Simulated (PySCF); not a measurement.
# CH₇NOSi₂: core binding energies at several levels of theory, part 3 of 4

PySCF 2.14.0. Atoms count from 0.

**7. Core-electron binding energies: HF, X2C**

Job settings and geometry (Å):

```
{"job": {"kind": "xps", "xc": "HF"}, "charge": 0, "multiplicity": 1}
C      2.345031     0.791461     0.401939
N      1.264666     0.571975    -0.210435
Si     0.496176    -0.989266    -0.410531
O     -1.067163    -0.844418     0.101809
Si    -2.312170     0.258949     0.056129
H      2.961249     0.008220     0.896316
H      2.749103     1.818618     0.481660
H      1.149578    -2.063513     0.398048
H      0.542680    -1.316422    -1.863344
H     -3.568614    -0.464006     0.401254
H     -2.081313     1.350112     1.047307
H     -2.439742     0.850766    -1.309653
```

Level: delta-SCF UKS HF, pcX-2 on the ionised atom, pcseg-1 elsewhere, spin-free X2C.

Standard output:

```text
ground state, core basis on atom 0 (C), 144 functions
  cycle   1  E = -750.21820390  |g| = 6.18e-01
  cycle   2  E = -750.29451301  |g| = 3.79e-01
  cycle   3  E = -750.32283729  |g| = 6.82e-02
  cycle   4  E = -750.32452058  |g| = 1.37e-02
  cycle   5  E = -750.32461865  |g| = 5.03e-03
  cycle   6  E = -750.32463862  |g| = 2.67e-03
  cycle   7  E = -750.32464362  |g| = 8.63e-04
  cycle   8  E = -750.32464417  |g| = 3.96e-04
  E(ground) = -750.32464417 Eh
hole in C 1s of atom 0
  cycle   1  E = -739.01349973  |g| = 1.48e+00
  cycle   2  E = -739.31113212  |g| = 8.84e-01
  cycle   3  E = -739.55728656  |g| = 1.73e-01
  cycle   4  E = -739.57087220  |g| = 6.13e-02
  cycle   5  E = -739.57333913  |g| = 2.82e-02
  cycle   6  E = -739.57561364  |g| = 2.26e-02
  cycle   7  E = -739.57768004  |g| = 2.10e-02
  cycle   8  E = -739.57957781  |g| = 1.96e-02
  cycle   9  E = -739.58417040  |g| = 1.06e-02
  cycle  10  E = -739.58464605  |g| = 3.55e-03
  cycle  11  E = -739.58468416  |g| = 1.70e-03
  cycle  12  E = -739.58468339  |g| = 9.36e-04
  cycle  13  E = -739.58467953  |g| = 1.29e-03
  cycle  14  E = -739.58468787  |g| = 2.44e-04
  E(ion) = -739.58468787 Eh   <S^2> = 1.1459   hole on atom = 1.000   binding energy = 292.249 eV
ground state, core basis on atom 1 (N), 144 functions
  cycle   1  E = -750.33863692  |g| = 3.31e-02
  cycle   2  E = -750.33874426  |g| = 9.36e-03
  cycle   3  E = -750.33875770  |g| = 5.36e-03
  cycle   4  E = -750.33876367  |g| = 4.23e-04
  E(ground) = -750.33876367 Eh
hole in N 1s of atom 1
  cycle   1  E = -734.77788397  |g| = 1.84e+00
  cycle   2  E = -735.14227180  |g| = 1.12e+00
  cycle   3  E = -735.48296378  |g| = 1.36e-01
  cycle   4  E = -735.49039610  |g| = 3.50e-02
  cycle   5  E = -735.49134905  |g| = 1.94e-02
  cycle   6  E = -735.49210259  |g| = 1.21e-02
  cycle   7  E = -735.49243310  |g| = 7.99e-03
  cycle   8  E = -735.49267267  |g| = 4.90e-03
  cycle   9  E = -735.49278934  |g| = 1.72e-03
  cycle  10  E = -735.49280409  |g| = 4.33e-04
  E(ion) = -735.49280409 Eh   <S^2> = 0.8199   hole on atom = 1.000   binding energy = 403.979 eV
ground state, core basis on atom 2 (Si), 155 functions
  cycle   1  E = -750.40302410  |g| = 7.92e-02
  cycle   2  E = -750.40341434  |g| = 1.51e-02
  cycle   3  E = -750.40344678  |g| = 8.16e-03
  cycle   4  E = -750.40346080  |g| = 1.34e-03
  cycle   5  E = -750.40346138  |g| = 4.21e-04
  E(ground) = -750.40346138 Eh
hole in Si 1s of atom 2
  cycle   1  E = -681.42924123  |g| = 4.32e+00
  cycle   2  E = -682.35993443  |g| = 1.00e+00
  cycle   3  E = -682.46236749  |g| = 1.17e-01
  cycle   4  E = -682.46677191  |g| = 4.33e-02
  cycle   5  E = -682.46756118  |g| = 9.39e-03
  cycle   6  E = -682.46762720  |g| = 4.19e-03
  cycle   7  E = -682.46765120  |g| = 1.77e-03
  cycle   8  E = -682.46765806  |g| = 8.37e-04
  cycle   9  E = -682.46765969  |g| = 4.94e-04
  E(ion) = -682.46765969 Eh   <S^2> = 0.7541   hole on atom = 1.000   binding energy = 1848.627 eV
hole in Si 2p of atom 2
  cycle   1  E = -746.14686745  |g| = 1.21e+00
  cycle   2  E = -746.42314908  |g| = 4.11e-01
  cycle   3  E = -746.45825713  |g| = 5.20e-02
  cycle   4  E = -746.45945716  |g| = 2.32e-02
  cycle   5  E = -746.45977460  |g| = 8.17e-03
  cycle   6  E = -746.45985537  |g| = 4.41e-03
  cycle   7  E = -746.45989226  |g| = 1.78e-03
  cycle   8  E = -746.45989952  |g| = 7.39e-04
  cycle   9  E = -746.45990082  |g| = 3.90e-04
  E(ion) = -746.45990082 Eh   <S^2> = 0.7595   hole on atom = 1.002   binding energy = 107.310 eV
  2p3/2 = 107.122 eV   2p1/2 = 107.717 eV
ground state, core basis on atom 3 (O), 144 functions
  cycle   1  E = -750.36134823  |g| = 4.07e-02
  cycle   2  E = -750.36153093  |g| = 1.10e-02
  cycle   3  E = -750.36154849  |g| = 6.18e-03
  cycle   4  E = -750.36155482  |g| = 5.77e-04
  cycle   5  E = -750.36155504  |g| = 1.96e-04
  E(ground) = -750.36155504 Eh
hole in O 1s of atom 3
  cycle   1  E = -729.79934529  |g| = 2.21e+00
  cycle   2  E = -730.33697539  |g| = 1.16e+00
  cycle   3  E = -730.62224440  |g| = 9.74e-02
  cycle   4  E = -730.62492198  |g| = 1.92e-02
  cycle   5  E = -730.62526598  |g| = 8.87e-03
  cycle   6  E = -730.62534708  |g| = 3.42e-03
  cycle   7  E = -730.62535556  |g| = 9.80e-04
  cycle   8  E = -730.62535638  |g| = 3.12e-04
  E(ion) = -730.62535638 Eh   <S^2> = 0.7675   hole on atom = 1.000   binding energy = 537.049 eV
ground state, core basis on atom 4 (Si), 155 functions
  cycle   1  E = -750.39651937  |g| = 8.91e-02
  cycle   2  E = -750.39698116  |g| = 3.76e-02
  cycle   3  E = -750.39720276  |g| = 1.16e-02
  cycle   4  E = -750.39722845  |g| = 9.06e-04
  cycle   5  E = -750.39722883  |g| = 3.27e-04
  E(ground) = -750.39722883 Eh
hole in Si 1s of atom 4
  cycle   1  E = -681.43501574  |g| = 4.31e+00
  cycle   2  E = -682.38179683  |g| = 9.88e-01
  cycle   3  E = -682.46833839  |g| = 9.05e-02
  cycle   4  E = -682.47016990  |g| = 3.83e-02
  cycle   5  E = -682.47072042  |g| = 7.34e-03
  cycle   6  E = -682.47076473  |g| = 2.96e-03
  cycle   7  E = -682.47077989  |g| = 1.49e-03
  cycle   8  E = -682.47078588  |g| = 5.83e-04
  cycle   9  E = -682.47078665  |g| = 3.29e-04
  E(ion) = -682.47078665 Eh   <S^2> = 0.7543   hole on atom = 1.000   binding energy = 1848.373 eV
hole in Si 2p of atom 4
  cycle   1  E = -746.15066882  |g| = 1.20e+00
  cycle   2  E = -746.43503092  |g| = 3.77e-01
  cycle   3  E = -746.45780384  |g| = 3.78e-02
  cycle   4  E = -746.45830175  |g| = 2.13e-02
  cycle   5  E = -746.45851095  |g| = 6.29e-03
  cycle   6  E = -746.45856236  |g| = 3.19e-03
  cycle   7  E = -746.45858261  |g| = 1.21e-03
  cycle   8  E = -746.45858580  |g| = 4.51e-04
  E(ion) = -746.45858580 Eh   <S^2> = 0.7566   hole on atom = 1.002   binding energy = 107.176 eV
  2p3/2 = 106.966 eV   2p1/2 = 107.561 eV
```

Wall time 43 s (1 thread of Arm Neoverse N1, shared host); peak memory 0.49 GiB.

The holes in one table. −ε is the ground-state orbital energy:

| hole | stands for | environment | ΔSCF (eV; 2p as the shell's mean) | −ε (eV) | ⟨S²⟩ |
| --- | --- | --- | --- | --- | --- |
| C1s on C0 | C0 | C=N carbon | 292.25 (doubtful) | 307.8 | 1.146 |
| N1s on N1 | N1 | imine nitrogen | 403.98 | 423.4 | 0.820 |
| Si1s on Si2 | Si2 | silicon bonded to N, O, 2 H | 1848.63 | 1876.9 | 0.754 |
| Si2p on Si2 | Si2 | silicon bonded to N, O, 2 H | 107.32 | 115.8 | 0.759 |
| O1s on O3 | O3 | oxygen bonded to 2 Si | 537.05 | 559.5 | 0.767 |
| Si1s on Si4 | Si4 | silicon bonded to O, 3 H | 1848.37 | 1876.5 | 0.754 |
| Si2p on Si4 | Si4 | silicon bonded to O, 3 H | 107.16 | 115.5 | 0.757 |

Doubtful: the ion did not converge, its hole moved, or its ⟨S²⟩ is well above 0.75.

With the spin-orbit splitting: Si2 2p3/2 107.12, 2p1/2 107.72 eV; Si4 2p3/2 106.97, 2p1/2 107.56 eV. The table gives each 2p level as the mean over the whole 2p shell (two parts 2p3/2, one part 2p1/2), which differs a little from the single hole in the log.

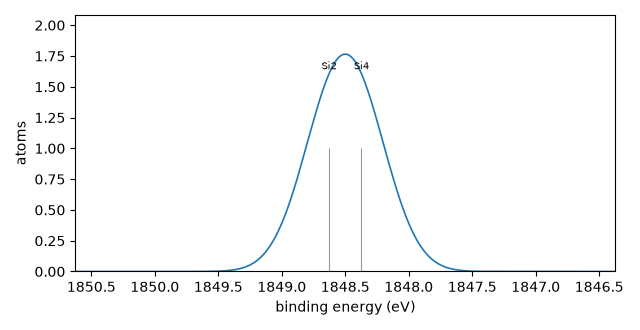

The Si1s photoelectron lines, weighted by the number of atoms. Lines are broadened to a width of 0.60 eV (Gaussian).

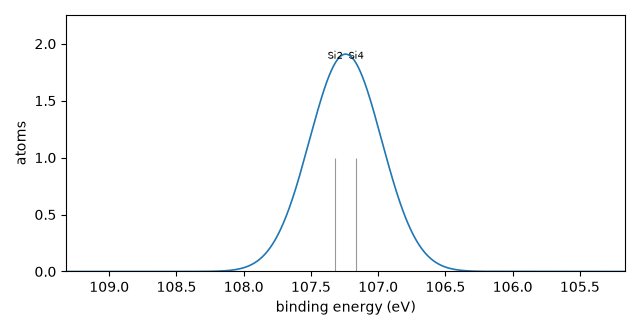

The Si2p photoelectron lines, weighted by the number of atoms. Lines are broadened to a width of 0.60 eV (Gaussian).

**8. X-ray photoelectron lines: SCAN, X2C**

Same as in step 7 but for these lines:

```diff
@@ -1,2 +1,2 @@
-{"job": {"kind": "xps", "xc": "HF"}, "charge": 0, "multiplicity": 1}
+{"job": {"kind": "xps", "basis": "pcX-1"}, "charge": 0, "multiplicity": 1}
 C      2.345031     0.791461     0.401939
```

Method: delta-SCF UKS SCAN, pcX-1 on the ionised atom, pcseg-1 elsewhere, spin-free X2C.

Standard output:

```text
ground state, core basis on atom 0 (C), 123 functions
  cycle   1  E = -752.26214793  |g| = 7.90e-01
  cycle   2  E = -751.79843832  |g| = 1.67e+00
  cycle   3  E = -752.38090504  |g| = 1.45e-01
  cycle   4  E = -752.38517176  |g| = 7.32e-02
  cycle   5  E = -752.38641137  |g| = 2.91e-02
  cycle   6  E = -752.38658876  |g| = 8.84e-03
  cycle   7  E = -752.38660576  |g| = 1.75e-03
  cycle   8  E = -752.38660993  |g| = 3.23e-04
  E(ground) = -752.45894498 Eh
hole in C 1s of atom 0
  cycle   1  E = -741.07661223  |g| = 1.49e+00
  cycle   2  E = -739.10675946  |g| = 2.13e+00
  cycle   3  E = -741.32025347  |g| = 7.58e-01
  cycle   4  E = -741.50636774  |g| = 5.52e-01
  cycle   5  E = -741.62916927  |g| = 1.70e-01
  cycle   6  E = -741.63889573  |g| = 6.57e-02
  cycle   7  E = -741.64203005  |g| = 1.77e-02
  cycle   8  E = -741.64225555  |g| = 9.45e-03
  cycle   9  E = -741.64238625  |g| = 5.38e-03
  cycle  10  E = -741.64247861  |g| = 4.20e-03
  cycle  11  E = -741.64253914  |g| = 2.49e-03
  cycle  12  E = -741.64255558  |g| = 1.39e-03
  cycle  13  E = -741.64255733  |g| = 6.65e-04
  cycle  14  E = -741.64255760  |g| = 2.05e-04
  E(ion) = -741.71334747 Eh   <S^2> = 0.8422   hole on atom = 1.000   binding energy = 292.403 eV
ground state, core basis on atom 1 (N), 123 functions
  cycle   1  E = -752.38708556  |g| = 6.72e-02
  cycle   2  E = -752.38280371  |g| = 1.51e-01
  cycle   3  E = -752.38798926  |g| = 1.19e-02
  cycle   4  E = -752.38801823  |g| = 4.75e-03
  cycle   5  E = -752.38802523  |g| = 1.25e-03
  cycle   6  E = -752.38802674  |g| = 4.76e-04
  E(ground) = -752.45898597 Eh
hole in N 1s of atom 1
  cycle   1  E = -736.81063123  |g| = 1.86e+00
  cycle   2  E = -734.56548225  |g| = 2.36e+00
  cycle   3  E = -737.19576832  |g| = 7.28e-01
  cycle   4  E = -737.44303001  |g| = 4.29e-01
  cycle   5  E = -737.50302778  |g| = 1.87e-01
  cycle   6  E = -737.51607346  |g| = 6.61e-02
  cycle   7  E = -737.51769419  |g| = 1.74e-02
  cycle   8  E = -737.51787594  |g| = 3.26e-03
  cycle   9  E = -737.51788984  |g| = 1.38e-03
  cycle  10  E = -737.51789368  |g| = 6.87e-04
  cycle  11  E = -737.51789510  |g| = 2.01e-04
  E(ion) = -737.58800336 Eh   <S^2> = 0.7820   hole on atom = 1.000   binding energy = 404.660 eV
ground state, core basis on atom 2 (Si), 135 functions
  cycle   1  E = -752.48740440  |g| = 1.86e-01
  cycle   2  E = -752.48602811  |g| = 9.18e-02
  cycle   3  E = -752.48344943  |g| = 1.36e-01
  cycle   4  E = -752.48784463  |g| = 1.14e-02
  cycle   5  E = -752.48786403  |g| = 4.39e-03
  cycle   6  E = -752.48786872  |g| = 7.50e-04
  cycle   7  E = -752.48786954  |g| = 2.30e-04
  E(ground) = -752.51846561 Eh
hole in Si 1s of atom 2
  cycle   1  E = -683.52785094  |g| = 4.35e+00
  cycle   2  E = -683.49742947  |g| = 2.17e+00
  cycle   3  E = -684.12377714  |g| = 8.69e-01
  cycle   4  E = -684.51214338  |g| = 3.50e-01
  cycle   5  E = -684.55263711  |g| = 2.22e-01
  cycle   6  E = -684.57397370  |g| = 6.41e-02
  cycle   7  E = -684.57585492  |g| = 1.67e-02
  cycle   8  E = -684.57598549  |g| = 6.92e-03
  cycle   9  E = -684.57600108  |g| = 3.73e-03
  cycle  10  E = -684.57600664  |g| = 4.62e-04
  E(ion) = -684.61500904 Eh   <S^2> = 0.7522   hole on atom = 1.000   binding energy = 1847.747 eV
hole in Si 2p of atom 2
  cycle   1  E = -748.18950357  |g| = 1.23e+00
  cycle   2  E = -748.02005007  |g| = 1.12e+00
  cycle   3  E = -748.44083943  |g| = 3.42e-01
  cycle   4  E = -748.50060564  |g| = 1.27e-01
  cycle   5  E = -748.50516709  |g| = 7.79e-02
  cycle   6  E = -748.50766508  |g| = 2.48e-02
  cycle   7  E = -748.50797565  |g| = 5.39e-03
  cycle   8  E = -748.50797905  |g| = 4.45e-03
  cycle   9  E = -748.50798771  |g| = 3.61e-04
  E(ion) = -748.54964065 Eh   <S^2> = 0.7519   hole on atom = 1.003   binding energy = 107.997 eV
  2p3/2 = 107.827 eV   2p1/2 = 108.450 eV
ground state, core basis on atom 3 (O), 123 functions
  cycle   1  E = -752.39051596  |g| = 4.14e-02
  cycle   2  E = -752.39023915  |g| = 5.25e-02
  cycle   3  E = -752.39081367  |g| = 1.67e-02
  cycle   4  E = -752.39086216  |g| = 5.08e-03
  cycle   5  E = -752.39086691  |g| = 2.64e-03
  cycle   6  E = -752.39086938  |g| = 5.43e-04
  cycle   7  E = -752.39086933  |g| = 1.26e-04
  E(ground) = -752.46047915 Eh
hole in O 1s of atom 3
  cycle   1  E = -731.79589850  |g| = 2.23e+00
  cycle   2  E = -731.32004697  |g| = 2.18e+00
  cycle   3  E = -732.56087509  |g| = 4.09e-01
  cycle   4  E = -732.60478691  |g| = 1.55e-01
  cycle   5  E = -732.61693356  |g| = 6.08e-02
  cycle   6  E = -732.61843086  |g| = 3.31e-02
  cycle   7  E = -732.61892746  |g| = 6.02e-03
  cycle   8  E = -732.61894583  |g| = 1.22e-03
  cycle   9  E = -732.61894688  |g| = 3.83e-04
  E(ion) = -732.68939062 Eh   <S^2> = 0.7615   hole on atom = 1.000   binding energy = 537.999 eV
ground state, core basis on atom 4 (Si), 135 functions
  cycle   1  E = -752.48597863  |g| = 1.87e-01
  cycle   2  E = -752.48552214  |g| = 7.34e-02
  cycle   3  E = -752.48477858  |g| = 9.06e-02
  cycle   4  E = -752.48632005  |g| = 1.22e-02
  cycle   5  E = -752.48633891  |g| = 5.09e-03
  cycle   6  E = -752.48634353  |g| = 5.47e-04
  cycle   7  E = -752.48634395  |g| = 1.02e-04
  E(ground) = -752.51690992 Eh
hole in Si 1s of atom 4
  cycle   1  E = -683.53835961  |g| = 4.35e+00
  cycle   2  E = -682.41050226  |g| = 2.32e+00
  cycle   3  E = -679.85574275  |g| = 2.45e+00
  cycle   4  E = -684.40801599  |g| = 5.89e-01
  cycle   5  E = -684.47661282  |g| = 5.01e-01
  cycle   6  E = -684.57152632  |g| = 1.45e-01
  cycle   7  E = -684.58110496  |g| = 4.84e-02
  cycle   8  E = -684.58190605  |g| = 3.49e-02
  cycle   9  E = -684.58243441  |g| = 7.19e-03
  cycle  10  E = -684.58246465  |g| = 1.90e-03
  cycle  11  E = -684.58246672  |g| = 2.38e-04
  E(ion) = -684.62176047 Eh   <S^2> = 0.7522   hole on atom = 1.000   binding energy = 1847.521 eV
hole in Si 2p of atom 4
  cycle   1  E = -748.19573531  |g| = 1.22e+00
  cycle   2  E = -746.83710519  |g| = 1.44e+00
  cycle   3  E = -747.88652118  |g| = 1.05e+00
  cycle   4  E = -748.45480644  |g| = 2.73e-01
  cycle   5  E = -748.48407468  |g| = 2.35e-01
  cycle   6  E = -748.50509114  |g| = 6.43e-02
  cycle   7  E = -748.50623068  |g| = 4.66e-02
  cycle   8  E = -748.50723793  |g| = 1.45e-02
  cycle   9  E = -748.50735447  |g| = 2.06e-03
  cycle  10  E = -748.50735618  |g| = 5.44e-04
  cycle  11  E = -748.50735710  |g| = 1.10e-04
  E(ion) = -748.54938260 Eh   <S^2> = 0.7511   hole on atom = 1.003   binding energy = 107.962 eV
  2p3/2 = 107.701 eV   2p1/2 = 108.325 eV
```

It took 46 s on 1 thread of Arm Neoverse N1, shared host; peak memory 0.41 GiB.

Binding energies by hole, beside the orbital energy of the ground state; the difference holds orbital relaxation and, for a density functional, its self-interaction error:

| hole | stands for | environment | ΔSCF (eV; 2p as the shell's mean) | −ε (eV) | ⟨S²⟩ |
| --- | --- | --- | --- | --- | --- |
| C1s on C0 | C0 | C=N carbon | 292.40 | 275.4 | 0.842 |
| N1s on N1 | N1 | imine nitrogen | 404.66 | 385.7 | 0.782 |
| Si1s on Si2 | Si2 | silicon bonded to N, O, 2 H | 1847.75 | 1794.3 | 0.752 |
| Si2p on Si2 | Si2 | silicon bonded to N, O, 2 H | 108.03 | 97.1 | 0.752 |
| O1s on O3 | O3 | oxygen bonded to 2 Si | 538.00 | 516.4 | 0.761 |
| Si1s on Si4 | Si4 | silicon bonded to O, 3 H | 1847.52 | 1794.0 | 0.752 |
| Si2p on Si4 | Si4 | silicon bonded to O, 3 H | 107.91 | 96.8 | 0.751 |

With the spin-orbit splitting: Si2 2p3/2 107.83, 2p1/2 108.45 eV; Si4 2p3/2 107.70, 2p1/2 108.32 eV. The table gives each 2p level as the mean over the whole 2p shell (two parts 2p3/2, one part 2p1/2), which differs a little from the single hole in the log.

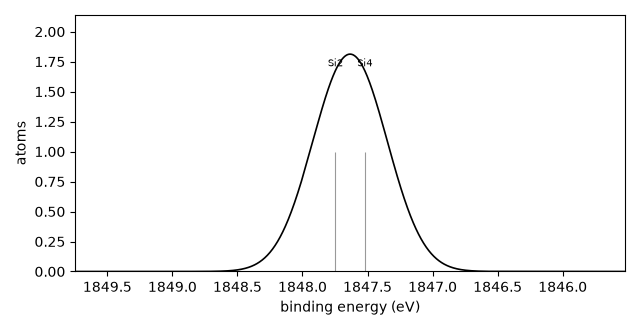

The Si1s photoelectron lines, weighted by the number of atoms. Lines are broadened to a width of 0.60 eV (Gaussian).

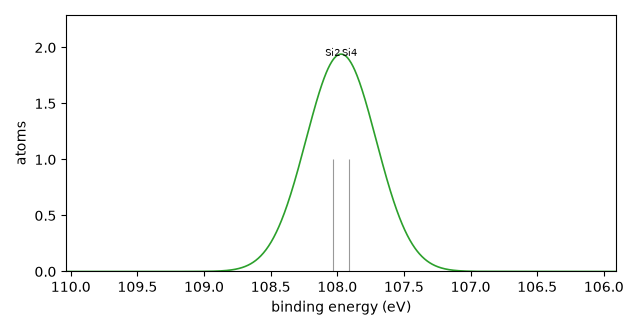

The Si2p photoelectron lines, weighted by the number of atoms. Lines are broadened to a width of 0.60 eV (Gaussian).

(Continued in part 4 of 4.)
